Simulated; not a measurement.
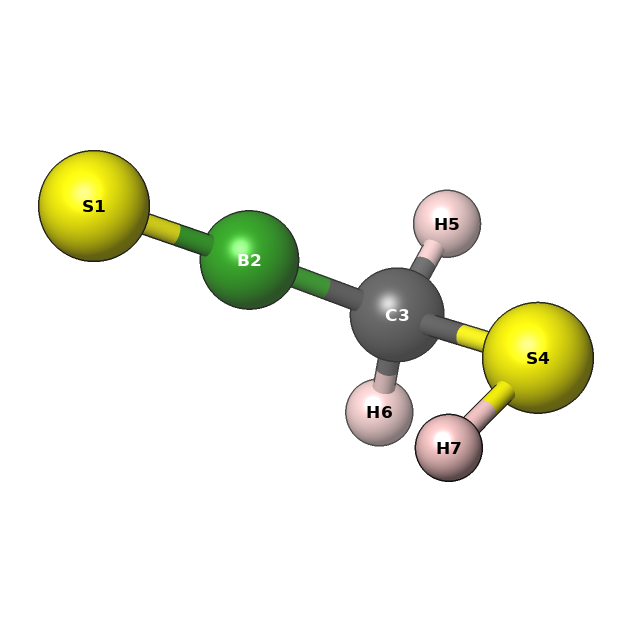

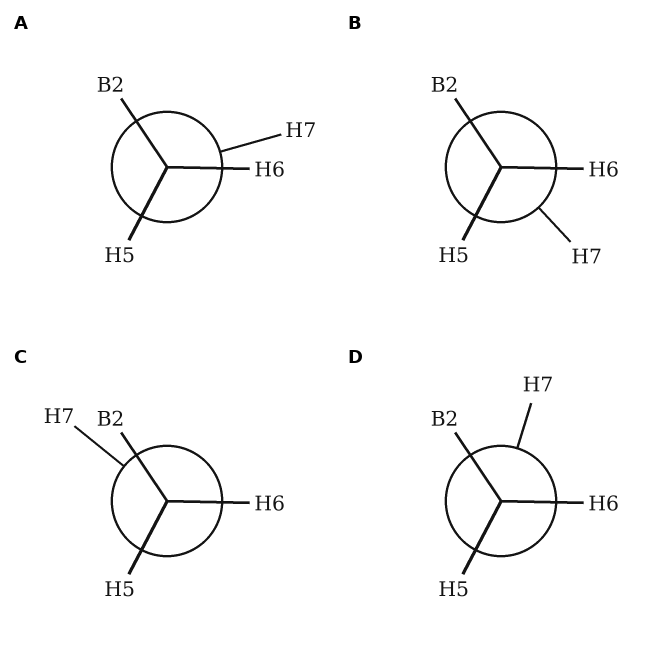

Depth is shown by fading: the farther an atom, the more it takes the colour of the background. Bonds that would overlap in a projection are set slightly apart. The computed structure is the end point of a PBE0-D4/def2-TZVP optimisation. No frequency run is at hand to confirm it as a minimum.

Which Newman projection shows the view along C3–S4, with C3 in front?

D. The torsion angle B2–C3–S4–H7 is 51°, synclinal (gauche).

The PBE0-D4/def2-TZVP run behind this (7 atoms in its input) took 28 s of wall time on 2 threads of Arm Neoverse V1. The host was shared, and the program was a development build.
